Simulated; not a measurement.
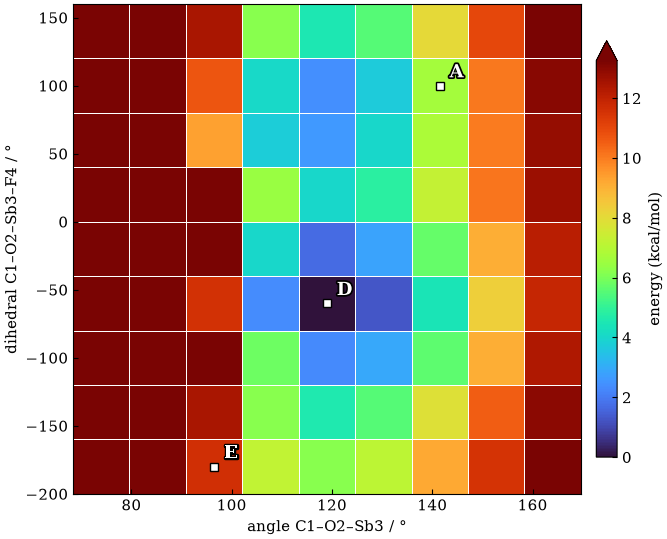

CH4FOSb, SMILES C[O][SbH][F]. The first coordinate is: angle C1–O2–Sb3; the second: dihedral C1–O2–Sb3–F4. Nothing is relaxed (all other coordinates rigid). The grid has 9 × 9 points. All energies are given in kcal/mol relative to the lowest grid point. Energies and slopes of some neighbouring points disagree (a jump in structure or state, or too coarse a mesh). These are results of RKS PBE-D4/def2-SVP, not measurements.

The picture shows one coloured cell a grid point, one colour for all values above the top of the scale, lettered points.

Q: Rank the lettered points by energy, lowest first.

A: D (0.0 kcal/mol), A (6.7 kcal/mol), E (11.6 kcal/mol).

The run behind this (8 atoms in its input) took 12 min (wall time) on one thread of Arm Neoverse V2. The host was shared with other jobs. The program was a development build.
